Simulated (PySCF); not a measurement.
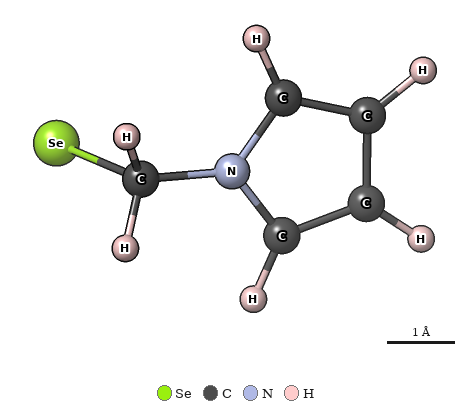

**Figure 1.** The structure (ball-and-stick view, seen at a tilt). Bond lengths as drawn: C–C 1.37 to 1.41 Å, C–H 1.07 to 1.09 Å, C–N 1.35 to 1.42 Å and C–Se 1.97 Å.

**NMR shielding calculation of C₅H₆NSe (charge −1)**

System: C₅H₆NSe, charge −1, SMILES [Se-]Cn1cccc1.
Method: GIAO B97-D/pcseg-1 NMR shielding, non-relativistic, gas phase (PySCF 2.14.0).

The geometry comes from this level: GFN2-xTB. Figures and captions count atoms from 1; the log counts them from 0 in places.

### Input
```
{"job": {"kind": "nmr", "xc": "B97-D", "basis": "pcseg-1", "pop": true}, "charge": -1, "multiplicity": 1}
Se     2.681361    -0.453740     1.590371
C      1.816178     0.018107    -0.114615
N      0.396640     0.018317    -0.079182
C     -0.399663    -1.046318    -0.338044
C     -1.707464    -0.664236    -0.196095
C     -1.697791     0.693727     0.173872
C     -0.384523     1.077588     0.240668
H      2.177992     1.014106    -0.379106
H      2.166242    -0.709393    -0.850197
H      0.021792    -1.998496    -0.597908
H     -2.572214    -1.286410    -0.337008
H     -2.553593     1.312951     0.371320
H      0.050656     2.024284     0.498196
```

The first line tells a small driver script what to run in PySCF; the rest is the geometry in Å.

Run as:
```bash
OMP_NUM_THREADS=1 python <driver script> task.json out
```

### Output
```
coarse grid: 53184 points
cycle   1  E = -2651.0559349669  dE =  8.567e-02  |g| = 5.998e-01  |ddm| = 4.012e+00
cycle   2  E = -2650.9371224745  dE =  1.188e-01  |g| = 8.988e-01  |ddm| = 3.014e+00
cycle   3  E = -2651.1582502788  dE = -2.211e-01  |g| = 2.689e-01  |ddm| = 2.063e+00
cycle   4  E = -2651.1773326526  dE = -1.908e-02  |g| = 5.554e-02  |ddm| = 3.722e-01
cycle   5  E = -2651.1779897012  dE = -6.570e-04  |g| = 1.993e-02  |ddm| = 6.969e-02
cycle   6  E = -2651.1780740115  dE = -8.431e-05  |g| = 6.057e-03  |ddm| = 2.436e-02
cycle   7  E = -2651.1780821482  dE = -8.137e-06  |g| = 1.181e-03  |ddm| = 6.474e-03
final grid: 112344 points
cycle   8  E = -2651.1780652281  dE =  7.189e-07  |g| = 2.003e-03  |ddm| = 5.638e-03
cycle   9  E = -2651.1780625326  dE =  2.696e-06  |g| = 3.558e-03  |ddm| = 8.995e-03
cycle  10  E = -2651.1780664352  dE = -3.903e-06  |g| = 3.575e-04  |ddm| = 5.755e-03
cycle  11  E = -2651.1780664683  dE = -3.309e-08  |g| = 9.604e-05  |ddm| = 5.056e-04
cycle  12  E = -2651.1780664705  dE = -2.128e-09  |g| = 2.099e-05  |ddm| = 1.196e-04
cycle  13  E = -2651.1780664705  dE = -9.595e-11  |g| = 3.353e-06  |ddm| = 2.728e-05
```

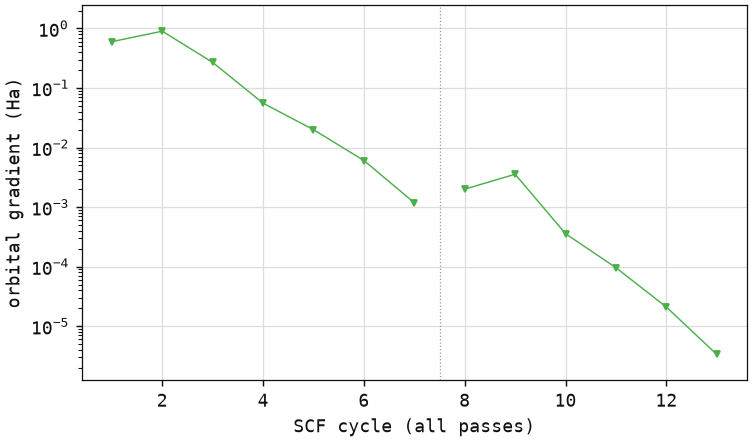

**Figure 2.** Convergence of the self-consistent field: orbital gradient against the SCF cycle. The dotted line marks the change from a coarse to the final integration grid. The first 7 cycles use a coarse grid, the final grid takes over at cycle 8, and the field converges after 13 cycles in all.

```
converged SCF energy = -2651.1780664705

GIAO shielding tensors (ppm)
atom      isotropic    diamagn.    paramagn.     s11        s22        s33       span
  0 Se    1324.585    3001.369   -1676.784    507.126    814.471   2652.158   2145.032
  1 C      137.078     237.196    -100.118     94.710    137.863    178.662     83.953
  2 N       51.992     329.559    -277.566    -17.673     -6.033    179.683    197.356
  3 C       75.818     251.712    -175.894     11.351     78.140    137.965    126.614
  4 C       92.158     254.250    -162.092     24.593     88.679    163.202    138.609
  5 C       92.166     254.252    -162.086     24.603     88.687    163.207    138.604
  6 C       75.809     251.721    -175.912     11.336     78.194    137.897    126.561
  7 H       25.990      28.803      -2.813     17.970     26.953     33.047     15.077
  8 H       25.989      28.800      -2.811     17.971     26.953     33.045     15.074
  9 H       25.373      32.272      -6.899     22.712     25.315     28.092      5.380
 10 H       26.552      32.449      -5.897     24.636     26.408     28.610      3.973
 11 H       26.552      32.448      -5.896     24.637     26.408     28.611      3.975
 12 H       25.372      32.273      -6.901     22.712     25.315     28.090      5.378
```

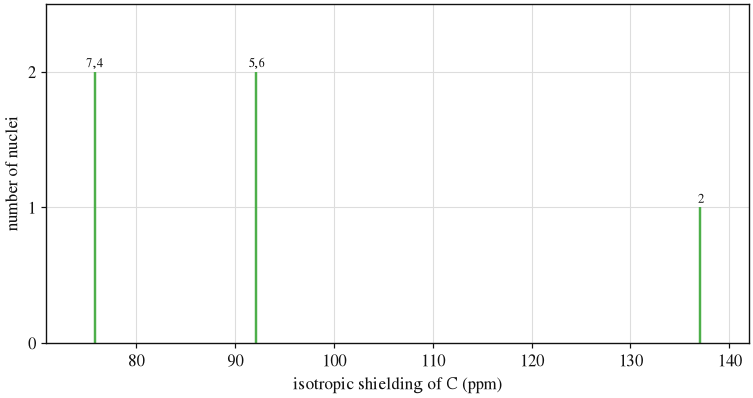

**Figure 3.** Isotropic shieldings of the carbon nuclei in this fixed geometry, labelled by atom number; shielding grows to the right, so chemical shift grows to the left. The least shielded is C7 (75.8 ppm), the most shielded C2 (137.1 ppm).

### Summary

```csv
quantity,value
outcome,converged
total energy,−2651.178066 hartree
HOMO,1.53 eV
LUMO,3.96 eV
"isotropic shielding, Se",1324.6 ppm
"isotropic shielding, C",75.8 to 137.1 ppm
"isotropic shielding, N",52.0 ppm
"isotropic shielding, H",25.4 to 26.6 ppm
hardware,"1 CPU thread, shared host"
wall time,29 s
peak memory,0.78 GiB
```

Settings chosen away from the usual ones: B97-D/pcseg-1. Spin–orbit coupling is left out, which matters for the heavy atoms. The highest filled orbital lies above zero: either the extra electron isn't bound at this level, or the self-interaction error of the functional lifts the level.

Hardware: one thread of Arm Neoverse V1. The machine was shared with other jobs.
